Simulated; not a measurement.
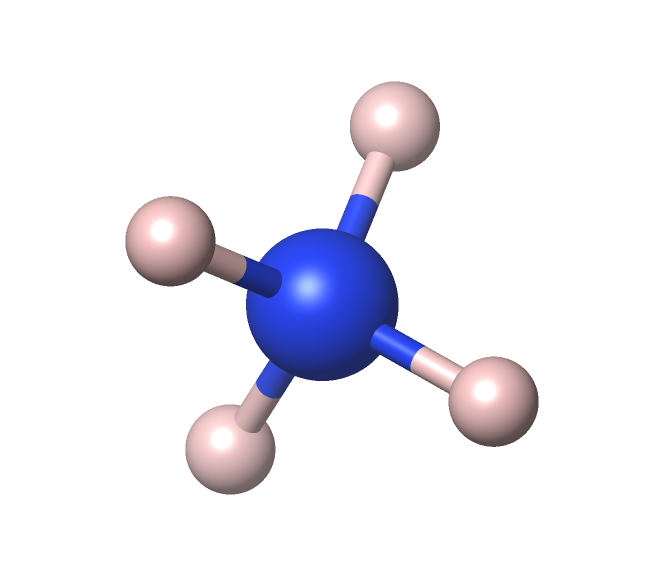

Rendered structure (ball-and-stick style). Colours: silicon blue, hydrogen pink.

Computed geometry: PBE0-D4/def2-TZVP optimisation.

**Count the atoms of each element.**

SiH4, 5 atoms: 1 silicon and 4 hydrogen.

**Count the bonded pairs by element.**

4 Si–H. Sticks follow a distance rule.

**Give the symmetry (Schoenflies symbol).**

Td.

**How many atoms are distinct by symmetry?**

2: 1 Si, 4 H.

More results for the same structure follow; atom numbers are the same in all pictures, views and colours differ.

### Shape

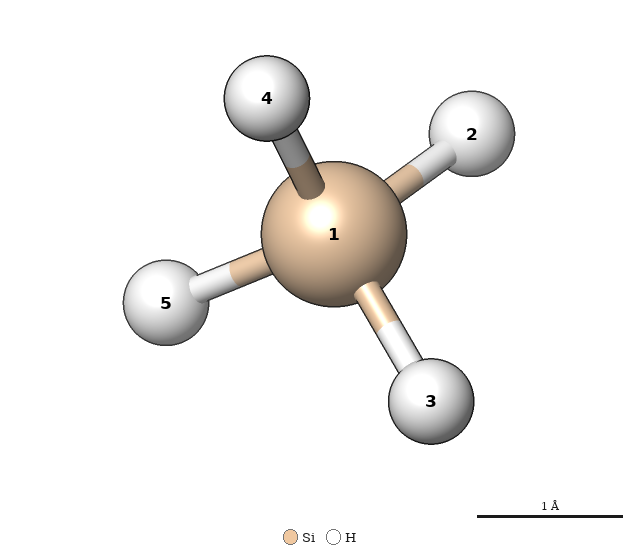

Atoms carry their numbers in the input.

Give the bond lengths.

```tsv
bond	length (Å)
Si1–H2	1.485
Si1–H3	1.485
Si1–H4	1.485
Si1–H5	1.485
```

### Electronic properties

Method: RKS PBE0-D4/def2-TZVPP.

What does the calculation give?

- HOMO energy (Kohn–Sham orbital): −9.86 eV
- LUMO energy (Kohn–Sham orbital): 1.06 eV
- HOMO–LUMO gap: 10.92 eV

### Thermal motion

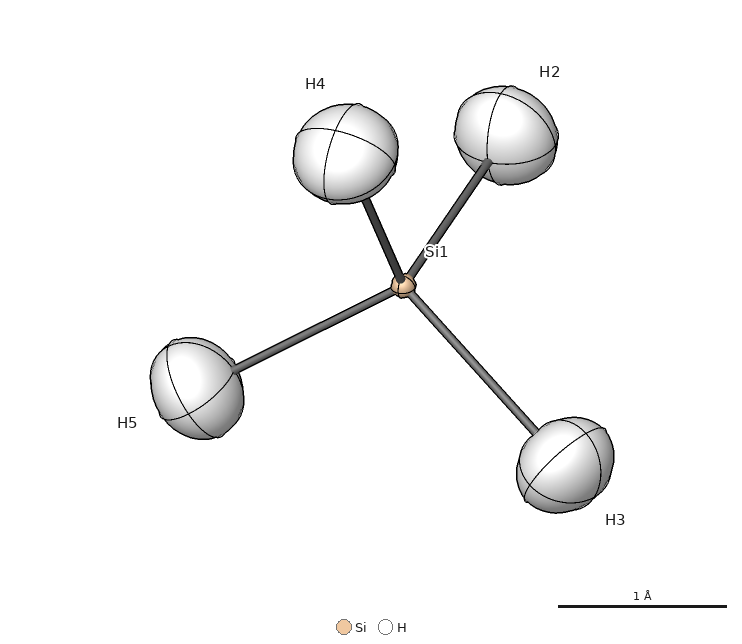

Displacement ellipsoids at the 50 % level, enlarged 2 times, from the internal vibrations of the free molecule (harmonic, no overall translation or rotation; no half-axis is drawn under 0.075 Å). Vibrations computed with RKS PBE0-D4/def2-TZVP. Temperature: 200 K.

List U_eq and the three principal root-mean-square amplitudes for each kind of atom.

| atom | U_eq (Å²) | rms amplitudes (Å) |
| --- | --- | --- |
| Si1 | 0.00007 | 0.008, 0.008, 0.008 |
| H2, H3, H4, H5 | 0.0095 | 0.085, 0.103, 0.103 |

### Vibrations

Harmonic vibrations computed with RKS PBE0-D4/def2-TZVP at a stationary point of the same level.

**List the wavenumbers.**

9 modes: 907, 907, 907, 969, 969, 2235, 2245, 2245, 2245 cm⁻¹.

Wall-clock times with 5 atoms in the input: PBE0-D4/def2-TZVPP, 0.91 s; PBE0-D4/def2-TZVP relaxation, 2.5 s; PBE0-D4/def2-TZVP vibrational analysis, 9.6 s. They ran on 4 threads of Intel Xeon at 2.5 GHz. Launch command: `dft run in.yaml --threads 4 --pin off --events-out ev --progress --plain --max-ram 9574MiB`. This isn't a like-for-like benchmark. The hosts were shared, and the program was a development build.
